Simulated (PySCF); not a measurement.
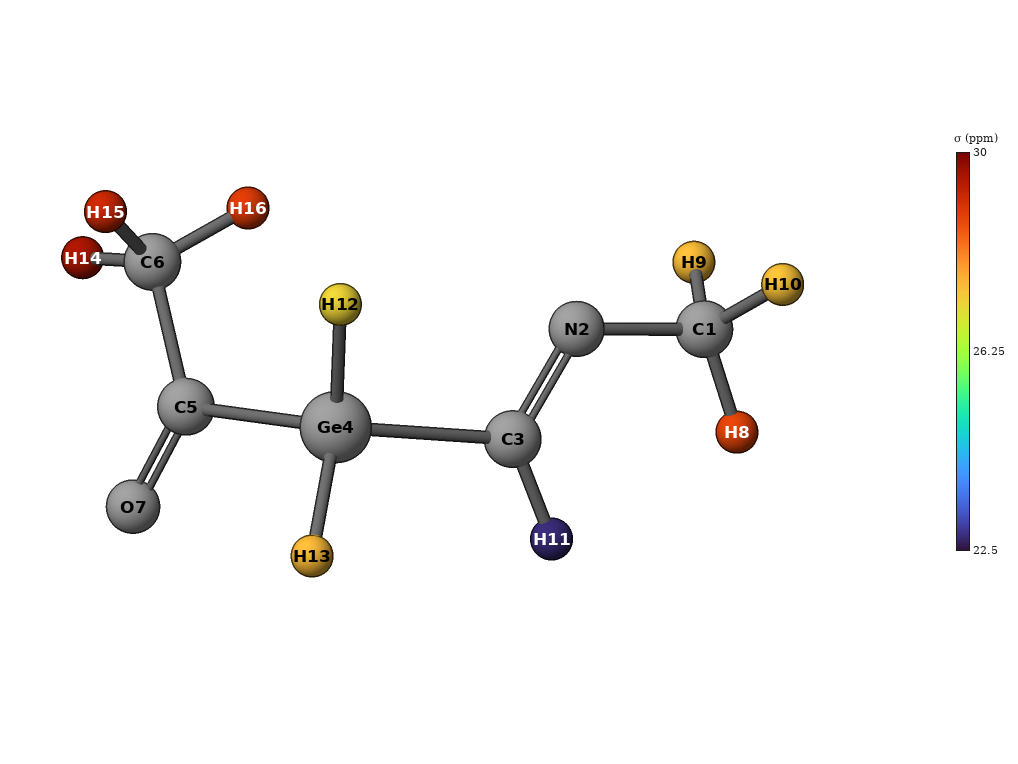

Atoms are coloured by their isotropic NMR shieldings (H only, the others grey). The computed structure is the end point of a GFN2-xTB optimisation. No frequency run is at hand to confirm it as a minimum. Method: GIAO PBE0/pcSseg-1 NMR shielding, non-relativistic, gas phase (PySCF 2.14.0).

List the isotropic NMR shieldings of the H atoms.

```json
{"atom": "H8", "σ (ppm)": "28.74"}
{"atom": "H9", "σ (ppm)": "27.48"}
{"atom": "H10", "σ (ppm)": "27.41"}
{"atom": "H11", "σ (ppm)": "22.77"}
{"atom": "H12", "σ (ppm)": "27.13"}
{"atom": "H13", "σ (ppm)": "27.49"}
{"atom": "H14", "σ (ppm)": "29.53"}
{"atom": "H15", "σ (ppm)": "29.17"}
{"atom": "H16", "σ (ppm)": "28.88"}
```

The geometry is semi-empirical. Around Ge such bond lengths and angles can be off by a tenth of an ångström or more and by several degrees, and values that hang on the shape move with them.

Timing: the PBE0/pcSseg-1 NMR shielding run behind this (16 atoms in its input) took 55 s on one thread of Arm Neoverse N1, with a peak memory of 0.78 GiB. The host was shared with other jobs.
